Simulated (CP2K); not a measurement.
# CHClFNOSi (SMILES O=C=N[SiH](F)Cl) at PM3

What is the vertical ionisation energy of CHClFNOSi at PM3? 

Program for the calculation: CP2K 2026.2.

4 further runs of the same task are left out: 3 that didn't finish, 1 set aside as unsound or not needed. Runs told in other sessions of the task aren't counted.

## Step 1: The system as given

CHClFNOSi has 7 atoms, charge 0, and is taken as a singlet. As SMILES, `O=C=N[SiH](F)Cl`. Geometry: relaxed at PBE0-D4/def2-TZVP. This is one conformer, not always the lowest.

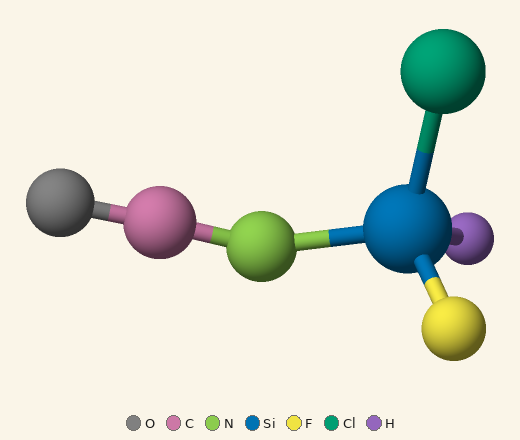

Viewed from a chosen angle; oxygen grey, carbon pink, nitrogen green, silicon blue, fluorine yellow, chlorine teal, hydrogen purple.

## Step 2: The energy at PM3

calc.inp reads:

```
&GLOBAL
    PROJECT_NAME calc
    RUN_TYPE ENERGY
    PRINT_LEVEL MEDIUM
&END

&FORCE_EVAL
    METHOD QUICKSTEP
    &DFT
        CHARGE 0
        MULTIPLICITY 1
        ! Quickstep
        &QS
            METHOD PM3
            EPS_DEFAULT 1.0E-10
            &SE
                &COULOMB
                    CUTOFF [angstrom] 50
                    RC_RANGE [angstrom] 0
                &END
                &EXCHANGE
                    CUTOFF [angstrom] 50
                    RC_RANGE [angstrom] 0
                &END
            &END
        &END
        ! isolated system
        &POISSON
            PERIODIC NONE
            POISSON_SOLVER ANALYTIC
        &END
        &SCF
            SCF_GUESS ATOMIC
            EPS_SCF 1.0E-06
            MAX_SCF 30
            &OT ON
                MINIMIZER DIIS
                PRECONDITIONER FULL_ALL
            &END
            &OUTER_SCF
                EPS_SCF 1.0E-06
                MAX_SCF 10
            &END
        &END
        &PRINT
            &MOMENTS
                PERIODIC F
                REFERENCE COM
                MAX_MOMENT 1
            &END
            &MO_CUBES
                NLUMO 1
                NHOMO -1
                WRITE_CUBE F
            &END
            &HIRSHFELD OFF
            &END
        &END
    &END
    &SUBSYS
        ! vacuum box
        &CELL
            ABC [angstrom] 10.4 12.4 11.1
            PERIODIC NONE
        &END
        &COORD
            O      0.815200    -2.357500     1.658700
            C      0.512200    -1.559700     0.874600
            N      0.199300    -0.771000     0.028300
            Si    -0.274200     0.722000    -0.596700
            F      0.917700     1.292700    -1.464400
            Cl    -0.652900     2.033600     0.904000
            H     -1.456100     0.571700    -1.450200
        &END
        &TOPOLOGY
            &CENTER_COORDINATES
            &END
        &END
    &END
&END
```

Launch:

```bash
$ OMP_NUM_THREADS=1 cp2k.psmp -i calc.inp -o calc.out
```

The log of the run:

```text
CP2K| version string:                                       CP2K version 2026.2
[...]
 GLOBAL| Method name                                                        CP2K
[...]
 GLOBAL| Run type                                                         ENERGY
[...]
                             - Atoms:                                          7
[...]
                             - Spherical basis functions:                     25
[...]
 Number of electrons:                                                         34
[...]
     1 OT DIIS     0.15E+00    0.0     0.35924205       -46.2756761511 -4.63E+01
[...]
     9 OT DIIS     0.15E+00    0.0     0.00000042       -52.2943696601 -2.40E-10
  *** SCF run converged in     9 steps ***
  Core-core repulsion energy [eV]:                           2303.91747988882707
  Core Hamiltonian energy [eV]:                             -2330.71361630031060
  Two-electron integral energy [eV]:                        -2792.41205989148875
  Electronic energy [eV]:                                   -3726.91964624605453
  Total energy [eV]:                                        -1423.00216635722813
  Atomic reference energy [eV]:                              1415.68877246957845
  Heat of formation [kcal/mol]:                              -168.65088292184180
[...]
 SE_DIPOLE| Moment [Debye]          0.97156433      -0.06492366       2.13311510
 SE_DIPOLE| Derivative [a.u.]       0.00000000       0.00000000       0.00000000
 *** WARNING in qs_scf_post_se.F:140 :: Printing of MO cube files not ***
 *** implemented for Semi-Empirical method.                           ***
 ENERGY| Total FORCE_EVAL ( QS ) energy [hartree]            -52.294369660085138
[...]
```

It took 0.42 s on 1 thread of Arm Neoverse V2, shared host.

## Step 3: The doublet cation, same level

gas.inp reads:

```
&GLOBAL
  PROJECT gas
  RUN_TYPE ENERGY
  PRINT_LEVEL MEDIUM
&END GLOBAL

&FORCE_EVAL
  METHOD QUICKSTEP
  &DFT
    CHARGE 1
    MULTIPLICITY 2
    UKS T
    &QS
      METHOD PM3
      EPS_DEFAULT 1.0E-10
      &SE
        &COULOMB
          CUTOFF [angstrom] 50
          RC_RANGE [angstrom] 0
        &END COULOMB
        &EXCHANGE
          CUTOFF [angstrom] 50
          RC_RANGE [angstrom] 0
        &END EXCHANGE
      &END SE
    &END QS
    &POISSON
      PERIODIC NONE
      POISSON_SOLVER ANALYTIC
    &END POISSON
    &SCF
      SCF_GUESS ATOMIC
      EPS_SCF 1.0E-06
      MAX_SCF 30
      &OT ON
        MINIMIZER DIIS
        PRECONDITIONER FULL_ALL
      &END OT
      &OUTER_SCF
        EPS_SCF 1.0E-06
        MAX_SCF 10
      &END OUTER_SCF
    &END SCF
    &PRINT
      &MOMENTS
        PERIODIC F
        REFERENCE COM
        MAX_MOMENT 1
      &END MOMENTS
      &MO_CUBES
        NLUMO 1
        NHOMO -1
        WRITE_CUBE F
      &END MO_CUBES
      &HIRSHFELD OFF
      &END HIRSHFELD
    &END PRINT
  &END DFT
  &SUBSYS
    &CELL
      ABC [angstrom] 10.4 12.4 11.1
      PERIODIC NONE
    &END CELL
    &COORD
      O      0.815200    -2.357500     1.658700
      C      0.512200    -1.559700     0.874600
      N      0.199300    -0.771000     0.028300
      Si    -0.274200     0.722000    -0.596700
      F      0.917700     1.292700    -1.464400
      Cl    -0.652900     2.033600     0.904000
      H     -1.456100     0.571700    -1.450200
    &END COORD
    &TOPOLOGY
      &CENTER_COORDINATES
      &END CENTER_COORDINATES
    &END TOPOLOGY
  &END SUBSYS
&END FORCE_EVAL
```

Launch:

```bash
$ OMP_NUM_THREADS=1 cp2k.psmp -i gas.inp > gas.out 2>&1
```

The log of the run:

```text
CP2K| version string:                                       CP2K version 2026.2
[...]
 GLOBAL| Method name                                                        CP2K
[...]
 GLOBAL| Run type                                                         ENERGY
[...]
                             - Atoms:                                          7
[...]
                             - Spherical basis functions:                     25
[...]
 Number of electrons:                                                         17
[...]
     1 OT DIIS     0.15E+00    0.0     0.17698000       -45.8980385867 -4.59E+01
[...]
     3 OT DIIS     0.15E+00    0.0     0.00000055       -51.9363816698 -7.07E-10
  *** SCF run converged in     3 steps ***
  Core-core repulsion energy [eV]:                           2303.91747988882707
  Core Hamiltonian energy [eV]:                             -2277.02843290720284
  Two-electron integral energy [eV]:                        -2880.29972944064639
  Electronic energy [eV]:                                   -3717.17829762752626
  Total energy [eV]:                                        -1413.26081773869873
  Atomic reference energy [eV]:                              1415.68877246957845
  Heat of formation [kcal/mol]:                                55.98997064120829
[...]
 SE_DIPOLE| Moment [Debye]          0.49647001       5.55999840       0.73571458
 SE_DIPOLE| Derivative [a.u.]       0.00000000       0.00000000       0.00000000
 *** WARNING in qs_scf_post_se.F:140 :: Printing of MO cube files not ***
 *** implemented for Semi-Empirical method.                           ***
 ENERGY| Total FORCE_EVAL ( QS ) energy [hartree]            -51.936381669842511
[...]
```

Wall time 0.92 s (1 thread of Arm Neoverse V2, shared host).

## Step 4: Outcome

At PM3:

| quantity | value |
| --- | --- |
| singlet CHClFNOSi: total energy | -52.29437 Eh |
| singlet CHClFNOSi: dipole moment | 2.34 D |
| singlet CHClFNOSi: heat of formation | -168.7 kcal/mol |
| doublet cation: total energy | -51.93638 Eh |
| doublet cation: heat of formation | 56.0 kcal/mol |
| vertical ionisation energy (to the doublet cation) | 9.741 eV |

In words: The vertical ionisation energy comes to 9.74 eV (225 kcal/mol).
